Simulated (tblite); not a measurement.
```xyz
16
charge 0, multiplicity 1
O     1.8753    0.0026    1.9391
C     1.4465   -0.3002    0.8647
C     0.1004    0.1118    0.3271
O    -0.2101   -0.3078   -0.8245
B    -1.5639    0.0638   -1.4783
O    -2.3966    0.9218   -0.4871
C    -1.9587    1.2622    0.6314
C    -0.6976    0.9139    1.1376
C     2.2734   -1.1824   -0.1180
F     2.5146   -0.5397   -1.2639
F     1.6360   -2.3203   -0.4059
F     3.4521   -1.5086    0.4118
H    -2.1596   -0.9407   -1.6700
H    -1.3341    0.7339   -2.4277
H    -2.6274    1.8705    1.2456
H    -0.3580    1.2284    2.1067
```

Work out the structure from the coordinates.

Formula C5H4BF3O3. SMILES: `O=C(C1=[O+][BH2-]OC=C1)C(F)(F)F`. Independent rings (smallest set): 1 of 6 members. Among its groups: ketone, alkene, C–F bond, B–H bond. Coordination: 4 C trigonal planar; 2 O bent; 1 B tetrahedral; 1 C tetrahedral.

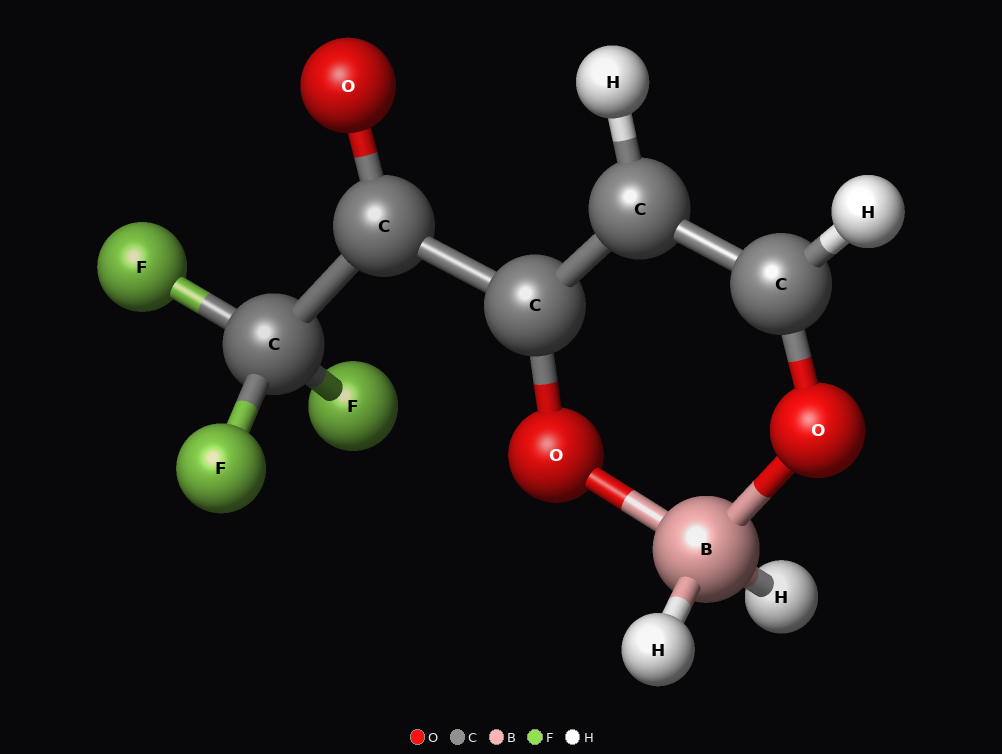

Simulated data, not a measurement (program: tblite).

Cost: the GFN2-xTB harmonic vibrations run behind this (16 atoms in its input) took 0.53 s (wall time) on one thread of Arm Neoverse V2, with a peak memory of 0.17 GiB. The host was shared, so the time is rough.
